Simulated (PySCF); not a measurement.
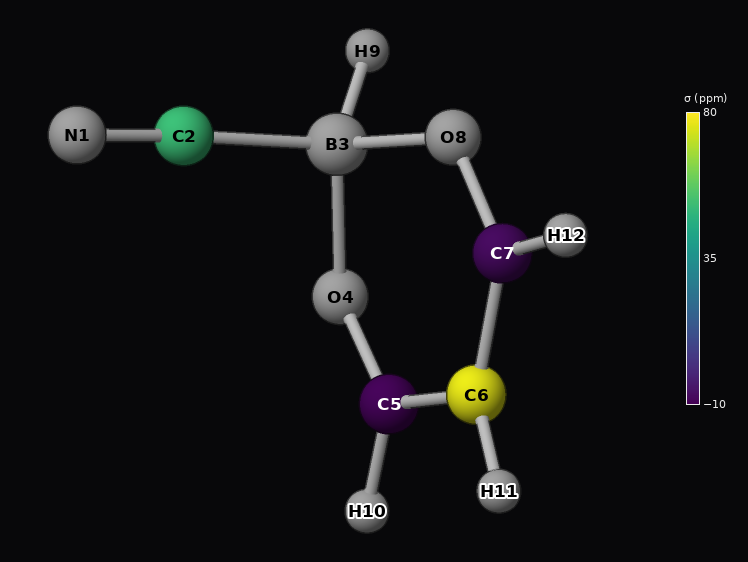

Atoms are coloured by their isotropic NMR shieldings (C only, the others grey). Geometry: a frame of a GFN2-xTB molecular-dynamics simulation, not a minimum. Method: GIAO PBE0/pcSseg-1 NMR shielding, non-relativistic, gas phase (PySCF 2.14.0).

List the isotropic NMR shieldings of the C atoms.

```tsv
atom	σ (ppm)
C2	51.2
C5	−8.7
C6	76.2
C7	−7.4
```

The PBE0/pcSseg-1 NMR shielding run behind this (12 atoms in its input) needed 42 s of wall time on one thread (processor not recorded).
